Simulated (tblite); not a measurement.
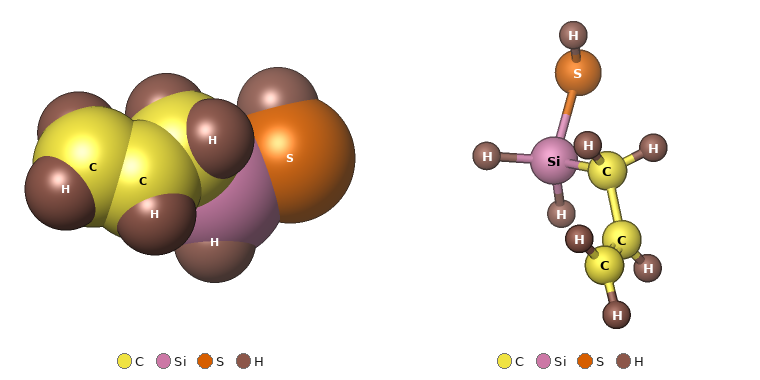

Two views of one molecule.

Geometry: a distorted geometry made from a computed force field or distance geometry start structure, not a minimum.

Identify the structure.

Formula C3H8SSi. SMILES: `C=CC[SiH2]S`. It has no ring. Among its groups: alkene, Si–H bond. Coordination: 2 C trigonal planar; 1 C tetrahedral; 1 Si tetrahedral; 1 S bent.
